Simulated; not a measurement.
# How bonds meet in amorphous Ga₂O₃

Amorphous Ga₂O₃ at 4.85 g/cm³. 80 atoms were held at 3000 K for 0.7 ps with the machine-learned potential MACE-MP-0b2 and cooled to 300 K within 2.7 ps, which gives the atoms little time to settle. After that cell and atoms were relaxed with PBE.

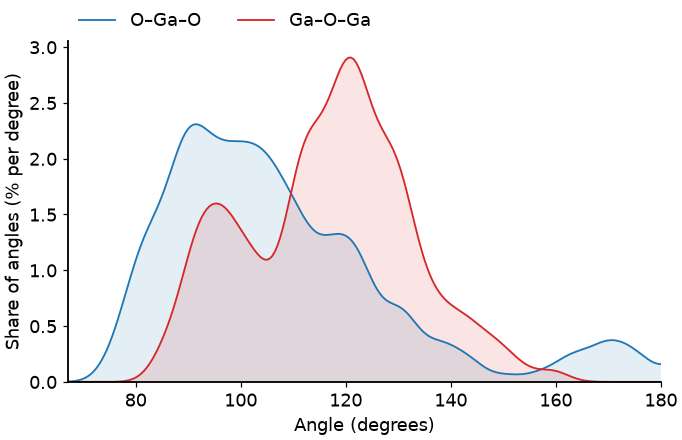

The O–Ga–O angles average 107.7° with a standard deviation of 22.2°; 20 of the 32 Ga atoms have four neighbours, 10 five and 2 six, counted to 2.3 Å. The Ga–O–Ga angles average 116.6° with a standard deviation of 15.7°. The curves are smoothed by 3°.

Unless a measurement is named, the values are calculated.

Cost of the run (cell relaxation, PBE, Ga2O3, 80 atoms, k-mesh 1×1×1, cutoff 420 eV): 4.5 min of wall time on 4 threads of Arm Neoverse N1, shared host.
